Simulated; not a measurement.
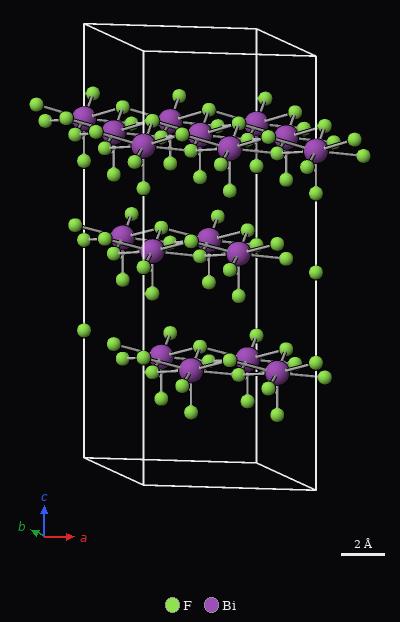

The input geometry (ball-and-stick view of the 2 × 2 repeat of the cell, with the vacuum cut short, seen slightly off an axis; bonded neighbours outside the cell are drawn too).

Run report: BiF₃, band-structure calculation (part 1 of 4)

System: BiF₃ (slab, 12 atoms in the cell).
Method: DFT PBE, spin-orbit coupling, plane waves, PAW.

It belongs to a series of runs on one base structure; here: bands of the relaxed slab with spin-orbit coupling. Figures and captions count atoms from 1; the log counts them from 0 in places.

### Input file
```yaml
crystal:
  lattice:
    - [4.0914443237, 0.0, 0.0]
    - [-2.0457221618, 3.5432947225, 0.0]
    - [0.0, 0.0, 24.1867883287]
  atoms:
    - { symbol: F, position: [0.6666666667, 0.3333333333, 0.2115618358] }
    - { symbol: F, position: [0.3333333333, 0.6666666667, 0.2796296949] }
    - { symbol: F, position: [0.0, 0.0, 0.3243265803] }
    - { symbol: Bi, position: [0.6666666667, 0.3333333333, 0.2941113258] }
    - { symbol: F, position: [0.3333333333, 0.6666666667, 0.4338555741] }
    - { symbol: F, position: [0.0, 0.0, 0.5014317424] }
    - { symbol: F, position: [0.6666666667, 0.3333333333, 0.5467062402] }
    - { symbol: Bi, position: [0.3333333333, 0.6666666667, 0.5168852107] }
    - { symbol: F, position: [0.0, 0.0, 0.6560722865] }
    - { symbol: F, position: [0.6666666667, 0.3333333333, 0.7239829521] }
    - { symbol: F, position: [0.3333333333, 0.6666666667, 0.772216333] }
    - { symbol: Bi, position: [0.0, 0.0, 0.7392202241] }
basis:
  ecutwfc: 420
kpoints:
  mp_grid: { grid: [9, 9, 1] }
  band_path:
    path:
      - [0.5, 0, 0]
      - [0, 0, 0]
      - [0.3333333333333, 0.3333333333333, 0]
      - [0.5, 0, 0]
    npoints: 12
hamiltonian:
  xc: pbe
scf:
  occupations: { method: gaussian, width: 0.05 }
  n_extra_bands: 60
output:
  forces: true
  eigenvalues: true
  populations: true
  fatbands: true
  write_density: true
  write_potential: true
  elf: true
  volumetric_format: npy
magnetization:
  noncollinear: true
  spin_orbit: true
efield:
  axis: 3
  dipole_correction: true
  ramp_width: 0.04
```

Machine: 2 threads of Arm Neoverse V1, 24 GiB of memory available, shared host.

Launched with:
```bash
dft run input.yaml --threads 2 --pin off --max-ram 5632MiB --backend cpu --events-out ev --progress --plain --runs-dir out
```

### The program's output
```
scf.n_extra_bands = 60 over 108 filled bands (N_el = 108.0): the run solves 168 bands
Engine: dft, aarch64-unknown-linux-gnu
Pseudopotentials: kind: paw_fr
Pseudopotential: F, paw_fr, valence charge 7, recommended cutoff 420 eV (normal), F.paw#standard-fr
Pseudopotential: Bi, paw_fr, valence charge 15, recommended cutoff 420 eV (normal), Bi.paw#standard-fr
Functional definition: PBE
  parameter kappa = 0.804
  parameter beta = 0.06672455060314922
  exchange = pbe_x(kappa = kappa, mu = beta*pi^2/3)
  correlation = pbe_c(beta = beta)
non-collinear run that drives no moment, with spin-orbit: no starting moment large enough to seed its density (crystal.atoms[].spin), no starting occupations that ask for one, no magnetisation constraint and no magnetic field, so the semilocal B_xc is pinned to zero
Crystal: 12 atoms, lattice volume = 350.641 Å³
Basis set: ecut = 420 eV, 6825 PW (Γ), exchange–correlation on 60×60×324 points (8 copies of the dense FFT grid, shifted against one another)
Bands: 168, of which v1, the nominal top of the filled ones, is band 108 counted from 1 (107 counted from 0)
Symmetry: 6 space group operations + 6 with time reversal
Space group: P3m1 (ITA 156), of the structure as read, at distance tolerance 7.1e-5 Å
k-points: 12 of 81 (time reversal used)
Projection manifold: j_resolved (fully-relativistic pseudo-atomic orbitals)
Non-local potential: F, projectors of the file, l = 0: 2, l = 1: 4, l = 2: 2
Non-local potential: Bi, projectors of the file, l = 0: 2, l = 1: 4, l = 2: 4, l = 3: 4
PAW form: soft (Blöchl's): semilocal exchange-correlation on the pseudo side does not see the compensation charge
PAW one-centre angular grid: F, 110 points (default); XC on 64 Gauss nodes
PAW one-centre angular grid: Bi, 590 points (default); XC on 96 Gauss nodes
Initial density: superposition of atomic densities (neutral atoms: chi_scale 0, normalization atom)
Initial wavefunctions: pseudopotential atomic-orbital guess
Functional: x = pbe(κ = 0.804, μ = 0.2195149727645171), c = pbe(β = 0.06672455060314922)
```

Run time: the PBE single point with spin-orbit coupling behind this (12 atoms in its input) took 18 min of wall time on 2 threads of Arm Neoverse V1. The machine was shared, and the program was a development build.
